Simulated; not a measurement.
Molecular dynamics, with input and output: C2H4FGaO

- system: C2H4FGaO, SMILES F[CH]1O[CH2][GaH]1
- method: RKS PBE, rpa/6-31G*

The geometry comes from this level: PBE0-D4/def2-TZVP.

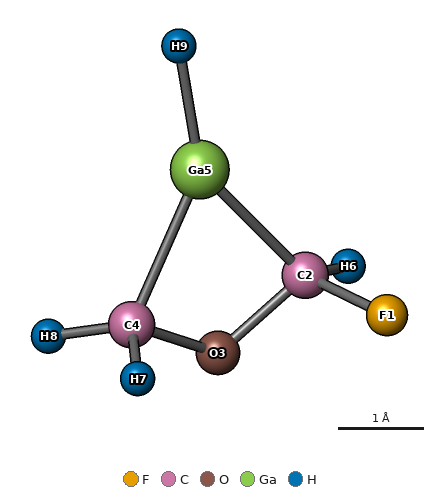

The input geometry (ball-and-stick view, seen at a tilt; atoms are numbered from 1 in the order of the input). Sticks mark near contacts.

**Input file**
```yaml
crystal:
  periodic: [false, false, false]
  atoms:
    - {symbol: F, position_ang: [1.734052, -0.213688, 1.148561]}
    - {symbol: C, position_ang: [0.998298, 0.597678, 0.273806]}
    - {symbol: O, position_ang: [0.736113, -0.083894, -0.904989]}
    - {symbol: C, position_ang: [-0.536247, -0.752768, -0.774749]}
    - {symbol: Ga, position_ang: [-0.963082, 0.463712, 0.766266]}
    - {symbol: H, position_ang: [1.628476, 1.463796, 0.064427]}
    - {symbol: H, position_ang: [-0.401507, -1.812556, -0.537931]}
    - {symbol: H, position_ang: [-1.086300, -0.668055, -1.714216]}
    - {symbol: H, position_ang: [-2.109803, 1.005765, 1.678823]}
basis:
  gaussian: {orbitals: "6-31G*"}
hamiltonian: {xc: {name: PBE}}
correlation: {method: rpa}
md: {timestep: 0.5 fs, n_steps: 50, ensemble: nve, temperature: 300, initial_velocities: maxwell_boltzmann, seed: 641}
```

Command:
```bash
dft run in.yaml --threads 4 --pin off --events-out ev --progress --plain --max-ram 10444MiB
```

**The program's output**
```
Error: forces are implemented only for Hartree–Fock and Kohn–Sham states of molecules, for MP2, coupled cluster and FCI on these and for active spaces without a correction or with SC-NEVPT2: ask for no forces
```

**What the run reported**

| quantity | value |
| --- | --- |
| outcome | refused by the program |
| hardware | 4 threads of Arm Neoverse V1, 23 GiB of memory available, shared host |

**What went wrong**

The program refused the input: “forces are implemented only for Hartree–Fock and Kohn–Sham states of molecules, for MP2, coupled cluster and FCI on these and for active spaces without a correction or with SC-NEVPT2: ask for no forces”

Cost: the run behind this (9 atoms in its input) lasted 0.05 s of wall time on 4 threads of Arm Neoverse V1. The machine was shared, so the time is rough. The program was a development build.
